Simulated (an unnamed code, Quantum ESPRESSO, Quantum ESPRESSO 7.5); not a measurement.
## Work function of Mo(100), 5 layers, one monolayer of H on top sites

How much energy does it take to lift an electron out of Mo(100), 5 layers, one monolayer of H on top sites, and how far do the settings matter?

Method: plane-wave DFT, PBE, GBRV ultrasoft pseudopotentials (geometry and cross-check by the unnamed code with PAW datasets; geometry under PBE), in Quantum ESPRESSO 7.5.

### Step 1. The starting structure

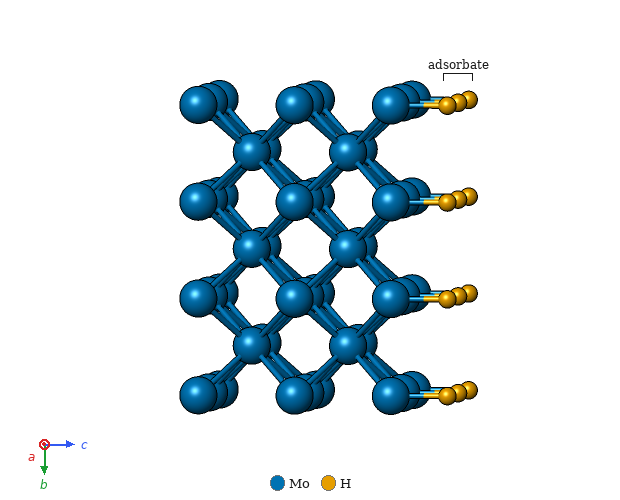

Start, viewed from the side, with the c axis across the page; molybdenum blue, hydrogen orange. 2×3×1 cells are drawn. Some periodic images of atoms are drawn too.

The cell holds 6 atoms: 5 Mo and 1 H. Cell: a = 3.150 Å, b = 3.150 Å, c = 25.300 Å, α = 90.0°, β = 90.0°, γ = 90.0°. It derives from Mo. Vacuum lies along c.

### Step 2. Relaxation with the unnamed code

A relaxation in the unnamed code fixes the structure of this slab for the runs on it.

The input, input.yaml:

```yaml
crystal:
  lattice:
    - [3.15, 0.0, 0.0]
    - [0.0, 3.15, 0.0]
    - [0.0, 0.0, 25.3]
  atoms:
    - { symbol: Mo, position: [0.0, 0.0, 0.3280632411] }
    - { symbol: Mo, position: [0.5, 0.5, 0.3903162055] }
    - { symbol: Mo, position: [0.0, 0.0, 0.45256917] }
    - { symbol: Mo, position: [0.5, 0.5, 0.5148221344] }
    - { symbol: Mo, position: [0.0, 0.0, 0.5770750988] }
    - { symbol: H, position: [0.0, 0.0, 0.6501976285] }
kpoints:
  mp_grid: { grid: [8, 8, 1] }
hamiltonian:
  xc: pbe
scf:
  occupations: { method: fermi_dirac, width: 0.1 }
  convergence: { dr2_threshold: 1.0e-08 }
efield:
  axis: 3
  dipole_correction: true
  ramp_position: 0.97
  ramp_width: 0.04
relax:
  f_tol: 0.01
  constraints: [{ sites: [0, 1, 2] }]
output:
  write_potential: true
  write_density: true
  volumetric_format: npy
```

The run is started by

```
$ dft run input.yaml --threads 4 --pin off --max-ram 8192MiB --backend cpu --events-out ev --progress --plain --runs-dir out
```

Numbers of over 12 decimals in the logs are rounded to 6 here.

Output:

```text
Engine: dft, aarch64-unknown-linux-gnu
Pseudopotentials: kind: paw
Pseudopotential: Mo, paw, valence charge 14, recommended cutoff 420 eV (normal), Mo.paw
Pseudopotential: H, paw, valence charge 1, recommended cutoff 420 eV (normal), H.paw
Functional definition: PBE
  parameter kappa = 0.804
  parameter beta = 0.066725
  exchange = pbe_x(kappa = kappa, mu = beta*pi^2/3)
  correlation = pbe_c(beta = beta)
Crystal: 6 atoms, lattice volume = 251.039 Å³
Basis set: ecut = 420 eV, 4957 PW (Γ), exchange–correlation on 48×48×360 points (8 copies of the dense FFT grid, shifted against one another)
Bands: 43, of which v1, the nominal top of the filled ones, is band 36 counted from 1 (35 counted from 0)
Symmetry: 8 space group operations
Space group: P4mm (ITA 99), of the structure as read, at distance tolerance 6.3e-5 Å
k-points: 15 of 64
Non-local potential: Mo, projectors of the file, l = 0: 3, l = 1: 2, l = 2: 2, l = 3: 1
Non-local potential: H, projectors of the file, l = 0: 2, l = 1: 1
PAW form: soft (Blöchl's): semilocal exchange-correlation on the pseudo side does not see the compensation charge
PAW one-centre angular grid: Mo, 590 points (default); XC on 64 Gauss nodes
PAW one-centre angular grid: H, 110 points (default); XC on 64 Gauss nodes
Initial density: superposition of atomic densities (neutral atoms: chi_scale 0, normalization atom), corrected by the library's trained network
Initial wavefunctions: pseudopotential atomic-orbital guess
Functional: x = pbe(κ = 0.804, μ = 0.219515), c = pbe(β = 0.066725)
SCF iter   1: F=—  HF=-24791.554827 eV  |F-HF|=—  |Δ(HF+E_count)|=         —  Δρ=7.49e-3  dr2=7.60e-1  ethr=1.77e-3  p=-0.111 e·Å  D=-8.03e-2 V/Å  ΔV_dip=2.03 eV  dr2_dipole=2.30e-1  V_vac-E_F(+/−)=6.13/4.10 eV  ⟨swp⟩=8.6  Hψ=3205  notcnv=0
efield: sawtooth ramp at fractional position 0.9700 (set: `efield.ramp_position`, or a place that a band, a saddle search or an elastic batch's reference lends), width 0.0400; the density the first Hamiltonian is built on has a dipole p = -0.111 e·Å; the dipole correction subtracts the counter field D = -8.03e-2 V/Å, which shifts the + side's vacuum level by +2.03 eV against the − side's; the planar-averaged density in the ramp window peaks in size at 1.1e-5 e/Å³
preconditioner: auto → LDOS  [metal: Δε(μ)=0.019 eV  Ē_g=3.609 eV  σ=0.100 eV  W_gap=0.05  n_scr=44 (ndim 8)  ℏωp=13.0 eV  f_vac=0.579  D(μ)=6.87/eV (n_scr^D=44)  β→1.0]
SCF iter   2: F=—  HF=-24791.534954 eV  |F-HF|=—  |Δ(HF+E_count)|=   1.99e-2  Δρ=5.69e-3  dr2=1.78e-1  ethr=1.07e-3  p=-0.147 e·Å  D=-1.06e-1 V/Å  ΔV_dip=2.67 eV  dr2_dipole=6.13e-4  V_vac-E_F(+/−)=6.67/3.99 eV  ⟨swp⟩=2.1  Hψ=849  notcnv=0
SCF iter   3: F=—  HF=-24791.520662 eV  |F-HF|=—  |Δ(HF+E_count)|=   1.43e-2  Δρ=2.14e-3  dr2=2.62e-2  ethr=2.51e-4  p=-0.146 e·Å  D=-1.05e-1 V/Å  ΔV_dip=2.65 eV  dr2_dipole=6.39e-4  V_vac-E_F(+/−)=6.64/3.99 eV  ⟨swp⟩=2.1  Hψ=1008  notcnv=0
SCF iter   4: F=—  HF=-24791.518776 eV  |F-HF|=—  |Δ(HF+E_count)|=   1.89e-3  Δρ=3.58e-4  dr2=5.49e-4  ethr=3.69e-5  p=-0.147 e·Å  D=-1.06e-1 V/Å  ΔV_dip=2.68 eV  dr2_dipole=1.42e-5  V_vac-E_F(+/−)=6.67/3.98 eV  ⟨swp⟩=2.1  Hψ=858  notcnv=0
SCF iter   5: F=—  HF=-24791.518771 eV  |F-HF|=—  |Δ(HF+E_count)|=   5.18e-6  Δρ=1.57e-4  dr2=1.33e-4  ethr=7.73e-7  p=-0.148 e·Å  D=-1.07e-1 V/Å  ΔV_dip=2.70 eV  dr2_dipole=2.49e-5  V_vac-E_F(+/−)=6.68/3.98 eV  ⟨swp⟩=2.9  Hψ=977  notcnv=0
SCF iter   6: F=—  HF=-24791.518827 eV  |F-HF|=—  |Δ(HF+E_count)|=   5.66e-5  Δρ=8.64e-5  dr2=2.22e-5  ethr=1.88e-7  p=-0.148 e·Å  D=-1.07e-1 V/Å  ΔV_dip=2.70 eV  dr2_dipole=2.13e-6  V_vac-E_F(+/−)=6.68/3.98 eV  ⟨swp⟩=2.0  Hψ=871  notcnv=0
SCF iter   7: F=—  HF=-24791.518849 eV  |F-HF|=—  |Δ(HF+E_count)|=   2.19e-5  Δρ=2.86e-5  dr2=3.84e-6  ethr=3.13e-8  p=-0.148 e·Å  D=-1.07e-1 V/Å  ΔV_dip=2.70 eV  dr2_dipole=8.58e-9  V_vac-E_F(+/−)=6.68/3.98 eV  ⟨swp⟩=2.7  Hψ=1292  notcnv=0
SCF iter   8: F=—  HF=-24791.518944 eV  |F-HF|=—  |Δ(HF+E_count)|=   9.46e-5  Δρ=7.95e-6  dr2=2.79e-7  ethr=5.41e-9  p=-0.148 e·Å  D=-1.07e-1 V/Å  ΔV_dip=2.70 eV  dr2_dipole=1.06e-8  V_vac-E_F(+/−)=6.68/3.98 eV  ⟨swp⟩=2.1  Hψ=847  notcnv=0
SCF iter   9: F=—  HF=-24791.518944 eV  |F-HF|=—  |Δ(HF+E_count)|=   2.03e-7  Δρ=2.12e-6  dr2=3.22e-8  ethr=3.93e-10  p=-0.148 e·Å  D=-1.07e-1 V/Å  ΔV_dip=2.70 eV  dr2_dipole=1.30e-10  V_vac-E_F(+/−)=6.68/3.98 eV  ⟨swp⟩=2.4  Hψ=1031  notcnv=0
SCF iter  10: F=-24791.518944 eV  HF=-24791.518944 eV  |F-HF|=1.75e-9  |Δ(HF+E_count)|=   2.18e-8  Δρ=7.55e-7  dr2=5.00e-9  ethr=1.41e-11  p=-0.148 e·Å  D=-1.07e-1 V/Å  ΔV_dip=2.70 eV  dr2_dipole=1.03e-10  V_vac-E_F(+/−)=6.68/3.98 eV  ⟨swp⟩=10.4  Hψ=4717  notcnv=0
SCF 1 converged in 10 iterations: F = -24791.518944 eV  dr2 = 5.00e-9
  greatest PAW one-centre occupation: 0.998 electrons in one spin orbital (limit 2), on the Mo atom at site 0 (counted from 0), in its partial waves of l = 0
relax step   1: F+E_penalty+E_count = -24791.51894418 eV  Δ(F+E_penalty+E_count) = +0.000e0 eV  max|allowed force component| = 1.064e0 eV/Å  Δτ_max = 0.0000 Å  (10 SCF iters, accepted)
Initial density: handed on by an earlier stage of this run
Initial wavefunctions: those handed on with the density
SCF iter   1: F=—  HF=-24791.725199 eV  |F-HF|=—  |Δ(HF+E_count)|=         —  Δρ=1.77e-2  dr2=7.47e0  ethr=3.10e-3  p=-0.148 e·Å  D=-1.07e-1 V/Å  ΔV_dip=2.70 eV  dr2_dipole=2.27e0  V_vac-E_F(+/−)=6.76/4.07 eV  ⟨swp⟩=4.6  Hψ=1462  notcnv=0
efield: sawtooth ramp at fractional position 0.9700 (set: `efield.ramp_position`, or a place that a band, a saddle search or an elastic batch's reference lends), width 0.0400; the density the first Hamiltonian is built on has a dipole p = -0.148 e·Å; the dipole correction subtracts the counter field D = -1.07e-1 V/Å, which shifts the + side's vacuum level by +2.70 eV against the − side's; the planar-averaged density in the ramp window peaks in size at 3.9e-6 e/Å³
preconditioner: auto → LDOS  [metal: Δε(μ)=0.033 eV  Ē_g=3.635 eV  σ=0.100 eV  W_gap=0.08  n_scr=44 (ndim 8)  ℏωp=13.0 eV  f_vac=0.583  D(μ)=6.58/eV (n_scr^D=44)  β→1.0]
SCF iter   2: F=—  HF=-24791.588140 eV  |F-HF|=—  |Δ(HF+E_count)|=   1.37e-1  Δρ=6.15e-3  dr2=2.05e-1  ethr=3.10e-3  p=-0.134 e·Å  D=-9.62e-2 V/Å  ΔV_dip=2.43 eV  dr2_dipole=1.18e-3  V_vac-E_F(+/−)=6.41/3.97 eV  ⟨swp⟩=1.9  Hψ=867  notcnv=0
SCF iter   3: F=—  HF=-24791.580078 eV  |F-HF|=—  |Δ(HF+E_count)|=   8.06e-3  Δρ=4.98e-3  dr2=1.43e-1  ethr=2.89e-4  p=-0.137 e·Å  D=-9.88e-2 V/Å  ΔV_dip=2.50 eV  dr2_dipole=8.26e-4  V_vac-E_F(+/−)=6.48/3.98 eV  ⟨swp⟩=3.5  Hψ=1283  notcnv=0
[...]
SCF iter   4: F=—  HF=-24791.624487 eV  |F-HF|=—  |Δ(HF+E_count)|=   3.08e-3  Δρ=3.64e-4  dr2=6.07e-4  ethr=3.69e-5  p=-0.139 e·Å  D=-1.00e-1 V/Å  ΔV_dip=2.53 eV  dr2_dipole=1.25e-5  V_vac-E_F(+/−)=6.53/3.99 eV  ⟨swp⟩=2.1  Hψ=860  notcnv=0
SCF iter   5: F=—  HF=-24791.624513 eV  |F-HF|=—  |Δ(HF+E_count)|=   2.55e-5  Δρ=1.08e-4  dr2=4.17e-5  ethr=8.55e-7  p=-0.139 e·Å  D=-1.00e-1 V/Å  ΔV_dip=2.54 eV  dr2_dipole=1.12e-6  V_vac-E_F(+/−)=6.53/3.99 eV  ⟨swp⟩=2.9  Hψ=1018  notcnv=0
SCF iter   6: F=—  HF=-24791.624539 eV  |F-HF|=—  |Δ(HF+E_count)|=   2.62e-5  Δρ=3.77e-5  dr2=5.57e-6  ethr=5.88e-8  p=-0.139 e·Å  D=-1.00e-1 V/Å  ΔV_dip=2.54 eV  dr2_dipole=1.63e-7  V_vac-E_F(+/−)=6.53/3.99 eV  ⟨swp⟩=2.6  Hψ=949  notcnv=0
SCF iter   7: F=—  HF=-24791.624632 eV  |F-HF|=—  |Δ(HF+E_count)|=   9.27e-5  Δρ=1.77e-5  dr2=1.39e-6  ethr=7.84e-9  p=-0.139 e·Å  D=-1.00e-1 V/Å  ΔV_dip=2.54 eV  dr2_dipole=6.45e-8  V_vac-E_F(+/−)=6.53/3.99 eV  ⟨swp⟩=2.7  Hψ=1060  notcnv=0
SCF iter   8: F=—  HF=-24791.624633 eV  |F-HF|=—  |Δ(HF+E_count)|=   6.44e-7  Δρ=4.98e-6  dr2=9.93e-8  ethr=1.96e-9  p=-0.139 e·Å  D=-1.00e-1 V/Å  ΔV_dip=2.54 eV  dr2_dipole=5.15e-10  V_vac-E_F(+/−)=6.53/3.99 eV  ⟨swp⟩=2.1  Hψ=868  notcnv=0
SCF iter   9: F=—  HF=-24791.624633 eV  |F-HF|=—  |Δ(HF+E_count)|=   1.44e-7  Δρ=1.51e-6  dr2=1.77e-8  ethr=1.41e-11  p=-0.139 e·Å  D=-1.00e-1 V/Å  ΔV_dip=2.54 eV  dr2_dipole=3.02e-12  V_vac-E_F(+/−)=6.53/3.99 eV  ⟨swp⟩=10.9  Hψ=4885  notcnv=0
SCF iter  10: F=-24791.624633 eV  HF=-24791.624633 eV  |F-HF|=3.31e-9  |Δ(HF+E_count)|=   2.69e-8  Δρ=5.77e-7  dr2=2.48e-9  ethr=1.41e-11  p=-0.139 e·Å  D=-1.00e-1 V/Å  ΔV_dip=2.54 eV  dr2_dipole=2.43e-10  V_vac-E_F(+/−)=6.53/3.99 eV  ⟨swp⟩=10.0  Hψ=4253  notcnv=0
SCF 3 converged in 10 iterations: F = -24791.624633 eV  dr2 = 2.48e-9
relax step   3: F+E_penalty+E_count = -24791.62463272 eV  Δ(F+E_penalty+E_count) = -5.741e-2 eV  max|allowed force component| = 1.921e-1 eV/Å  Δτ_max = 0.0677 Å  (10 SCF iters, accepted)
[...]
relax step   4: F+E_penalty+E_count = -24791.62626457 eV  Δ(F+E_penalty+E_count) = -1.632e-3 eV  max|allowed force component| = 8.231e-2 eV/Å  Δτ_max = 0.0636 Å  (9 SCF iters, accepted)
[...]
relax step   5: F+E_penalty+E_count = -24791.62782081 eV  Δ(F+E_penalty+E_count) = -1.556e-3 eV  max|allowed force component| = 1.036e-2 eV/Å  Δτ_max = 0.0255 Å  (9 SCF iters, accepted)
SCF iter   1: F=—  HF=-24791.627728 eV  |F-HF|=—  |Δ(HF+E_count)|=         —  Δρ=8.28e-5  dr2=1.11e-4  ethr=3.12e-7  p=-0.140 e·Å  D=-1.01e-1 V/Å  ΔV_dip=2.56 eV  dr2_dipole=3.77e-5  V_vac-E_F(+/−)=6.55/3.99 eV  ⟨swp⟩=2.0  Hψ=1101  notcnv=0
efield: sawtooth ramp at fractional position 0.9700 (set: `efield.ramp_position`, or a place that a band, a saddle search or an elastic batch's reference lends), width 0.0400; the density the first Hamiltonian is built on has a dipole p = -0.140 e·Å; the dipole correction subtracts the counter field D = -1.01e-1 V/Å, which shifts the + side's vacuum level by +2.56 eV against the − side's; the planar-averaged density in the ramp window peaks in size at 2.4e-6 e/Å³
SCF iter   2: F=—  HF=-24791.627721 eV  |F-HF|=—  |Δ(HF+E_count)|=   7.60e-6  Δρ=3.77e-5  dr2=6.35e-6  ethr=1.56e-7  p=-0.140 e·Å  D=-1.01e-1 V/Å  ΔV_dip=2.56 eV  dr2_dipole=6.18e-7  V_vac-E_F(+/−)=6.55/3.99 eV  ⟨swp⟩=2.0  Hψ=807  notcnv=0
SCF iter   3: F=—  HF=-24791.627826 eV  |F-HF|=—  |Δ(HF+E_count)|=   1.06e-4  Δρ=1.82e-5  dr2=1.55e-6  ethr=8.95e-9  p=-0.140 e·Å  D=-1.01e-1 V/Å  ΔV_dip=2.56 eV  dr2_dipole=1.40e-8  V_vac-E_F(+/−)=6.55/3.99 eV  ⟨swp⟩=3.1  Hψ=1234  notcnv=0
SCF iter   4: F=—  HF=-24791.627826 eV  |F-HF|=—  |Δ(HF+E_count)|=   1.08e-7  Δρ=3.55e-6  dr2=4.68e-8  ethr=2.19e-9  p=-0.140 e·Å  D=-1.01e-1 V/Å  ΔV_dip=2.56 eV  dr2_dipole=3.78e-9  V_vac-E_F(+/−)=6.55/3.99 eV  ⟨swp⟩=2.1  Hψ=885  notcnv=0
SCF iter   5: F=-24791.627826 eV  HF=-24791.627826 eV  |F-HF|=3.55e-8  |Δ(HF+E_count)|=   4.56e-8  Δρ=1.29e-6  dr2=5.04e-9  ethr=1.41e-11  p=-0.140 e·Å  D=-1.01e-1 V/Å  ΔV_dip=2.56 eV  dr2_dipole=2.60e-11  V_vac-E_F(+/−)=6.55/3.99 eV  ⟨swp⟩=10.9  Hψ=4764  notcnv=0
SCF 6 converged in 5 iterations: F = -24791.627826 eV  dr2 = 5.04e-9
relax step   6: F+E_penalty+E_count = -24791.62782614 eV  Δ(F+E_penalty+E_count) = -5.336e-6 eV  max|allowed force component| = 3.114e-4 eV/Å  Δτ_max = 0.0011 Å  (5 SCF iters, accepted)
NSCF: frozen V_eff on 15 k-points
the band table was solved once a step of the walk had ended and its energy, with any forces and stress, was formed, with the checks that follow a solve (2969 applications of the Hamiltonian). They found nothing against the state; the energy, forces and stress were not computed again (output.eigenvalues in the input reference)
WARN: The output density's exchange-correlation potential varies sharply where the density is thin. Do not read a vacuum level from v_tot or v_xc, or from such a field of the output density. On a cell that repeats whose density bears no net charge and no dipole along the vacuum's axis use v_es (v_loc + v_h of the components); under efield.dipole_correction with no amplitude use v_es + v_field, which holds any externa [...]
SCF converged after 5 iterations
Free energy (F): -24791.627826 eV
Harris-Foulkes:  -24791.627826 eV  (|F-HF|=3.55e-8)
Internal energy: -24791.406540 eV  (E = F + TS)
E sigma→0 (E₀):  -24791.517183 eV
Entropy (-TS):   -0.221287 eV (-36.881 meV/atom)
Fermi energy:    2.994318 eV
Dipole field:    D = -0.101174 V/Å  (p = -0.140362 e·Å, saw-weighted, corrected)
Work function:   Φ+ = 6.5509 eV   Φ− = 3.9912 eV
Levels:          The Fermi level and band energies are counted from a zero that moves with the ramp; work functions are not
--- Per-component energies (eV) ---
  E_band       = -1518.029892
  E_kinetic    = 2209.013119
  E_local      = -94293.836494  (includes V_loc(G=0)·N_el)
  E_nonlocal   = 718.411292
  E_hartree    = 45861.795824
  E_xc         = -920.142051
  E_vxc        = -1148.050171  (∫ρ·V_xc dr)
  E_paw        = -16007.221192  (= ΣΔE_a)
  E_vpaw       = -720.952314  (= ΣTr[D̂ρ^β])
  E_aug_tail   = -0.000909  (compensation charges beyond the density's cutoff)
  E_efield     = 0.007101  (sawtooth field / dipole correction)
  E_vefield    = -6.196432  (∫n·V_field dr)
  E_ewald      = 37640.566770
  E_smearing   = -0.221287  (= −TS)
  E_closure    = -0.000000  (closes the sum)
  Σ components = -24791.627826   (vs F -24791.627826, Δ=0.00e0)
--- Forces (eV/Å), atoms counted from 1 ---
  atom   1  Mo     0.00000000     0.00000000     1.31407869
  atom   2  Mo    -0.00000000     0.00000000    -0.97534762
  atom   3  Mo    -0.00000000     0.00000000    -0.33885098
  atom   4  Mo    -0.00000000    -0.00000000    -0.00004419
  atom   5  Mo    -0.00000000    -0.00000000    -0.00012165
  atom   6  H      0.00000000     0.00000000     0.00031138
  max |Σ_I F_I| component: 2.56e-5 eV/Å
--- Band table (eV; the first three rows and the last of 15) ---
  k-point 0: bands = [... 32 lower, 2.2747, 2.2747, 2.7810, 2.9207, 2.9249, 3.0440, 3.0440, 4.1614, ... 3 higher]
  k-point 1: bands = [... 32 lower, 2.3270, 2.3698, 2.4627, 2.7589, 3.0881, 3.5784, 3.6513, 3.7238, ... 3 higher]
  k-point 2: bands = [... 32 lower, 1.8966, 2.1218, 2.1585, 2.9475, 3.4880, 3.6726, 3.7521, 3.8571, ... 3 higher]
  k-point 14: bands = [... 32 lower, 2.5197, 2.5197, 4.5003, 4.9732, 4.9732, 5.0790, 5.1310, 5.3979, ... 3 higher]
--- Relaxed structure (6 steps of the walk, 6 accepted, 0 SCFs on fresh bases) ---
  F+E_penalty+E_count = -24791.62782614 eV   max|allowed force component| = 3.114e-4 eV/Å
  atoms:
    - { symbol: Mo, position: [0.0, 0.0, 0.3280632411] }
    - { symbol: Mo, position: [0.500000, 0.500000, 0.3903162055] }
    - { symbol: Mo, position: [0.0, 0.0, 0.452569] }
    - { symbol: Mo, position: [0.500000, 0.500000, 0.518149] }
    - { symbol: Mo, position: [-8.692399156051377e-19, 0, 0.576518] }
    - { symbol: H, position: [-7.995843895242911e-18, 0, 0.645074] }
```

Elapsed: 17 s, on 4 threads of Arm Neoverse V2, shared host; peak memory 0.6 GiB; 68 s of CPU time.

The steps of the relaxation:

| step | energy less that of the first step (eV) | largest force component (eV/Å) |
| --- | --- | --- |
| 1 | 0.0000 | 1.0637 |
| 2 | -0.0483 | 1.2256 |
| 3 | -0.1057 | 0.1921 |
| 4 | -0.1073 | 0.0823 |
| 5 | -0.1089 | 0.0104 |
| 6 | -0.1089 | 0.0003 |

Forces are held to the 8 operations that the run works with; a distortion that breaks them can't arise in this run.

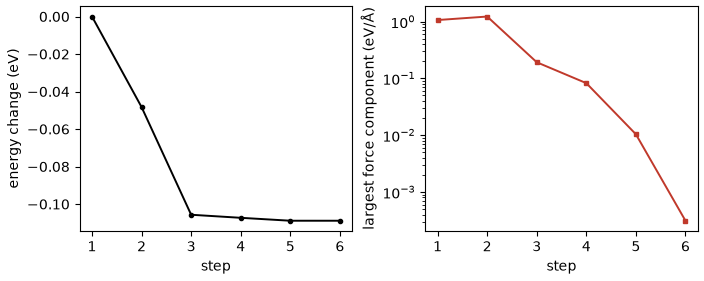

Energy and largest force along the relaxation.

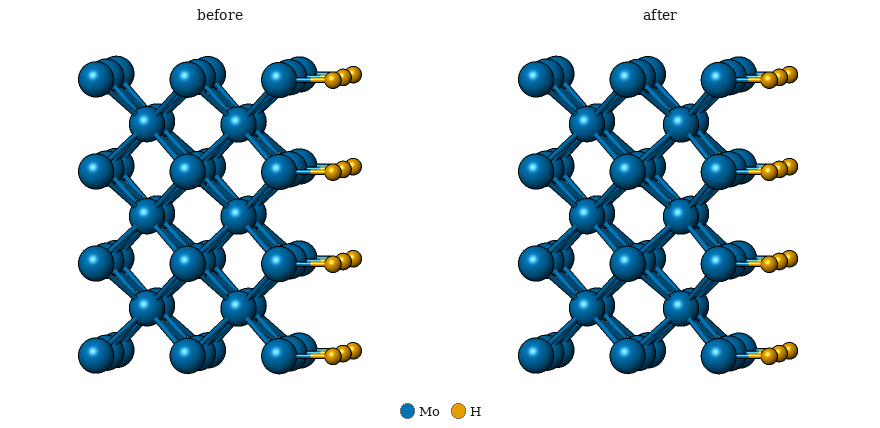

Before and after, at one scale.

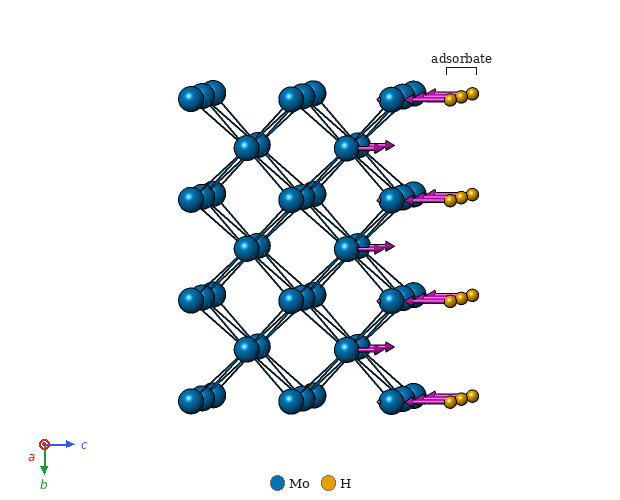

Displacements in the relaxation, exaggerated; the longest in the cell stands for 0.13 Å. 2×3×1 cells are drawn. Some periodic images of atoms are drawn too.

The atoms that moved most (Å):

| atom | dx | dy | dz | length |
| --- | --- | --- | --- | --- |
| H6 | 0.000 | 0.000 | -0.130 | 0.130 |
| Mo4 | 0.000 | 0.000 | 0.084 | 0.084 |
| Mo5 | 0.000 | 0.000 | -0.014 | 0.014 |

Final coordinates:

```cif
data_structure
_symmetry_space_group_name_H-M 'P 1'
_symmetry_Int_Tables_number 1
_cell_length_a 3.1500
_cell_length_b 3.1500
_cell_length_c 25.3000
_cell_angle_alpha 90.000
_cell_angle_beta 90.000
_cell_angle_gamma 90.000
_cell_volume 251.04
loop_
_atom_site_label
_atom_site_type_symbol
_atom_site_fract_x
_atom_site_fract_y
_atom_site_fract_z
_atom_site_occupancy
Mo1 Mo 0.00000 0.00000 0.32806 1
Mo2 Mo 0.50000 0.50000 0.39032 1
Mo3 Mo 0.00000 0.00000 0.45257 1
Mo4 Mo 0.50000 0.50000 0.51815 1
Mo5 Mo 0.00000 0.00000 0.57652 1
H6 H 0.00000 0.00000 0.64507 1
```

The relaxation lowers the energy by 18 meV an atom. Held were the atoms numbered 1, 2 and 3; the forces quoted are those on the free ones.

Numbers from this step:

* free energy: -24791.6278 eV
* energy at zero smearing: -24791.5172 eV
* smearing term TS: 0.2213 eV
* Fermi energy: 2.994 eV
* symmetry operations: 8
* work function of the upper face: 6.551 eV
* work function of the lower face: 3.991 eV
* dipole along the normal: -0.1404 e·Å

(Part 1 of 6 ends here.)

[Logs are printed without paths, hosts, clocks, repeated set-up lines and the standing remarks that a program may print on its own settings, such as how far it seeks lower states.]

[Hosts, paths, dates, database ids (printed as entryN), source tags and the programs' standing remarks are cut or masked in the printed files.]

[Maps of the electrostatic potential energy from the unnamed code leave out the sawtooth potential of an applied field or a dipole correction, so their vacuum need not be flat; planar profiles and work functions include it.]
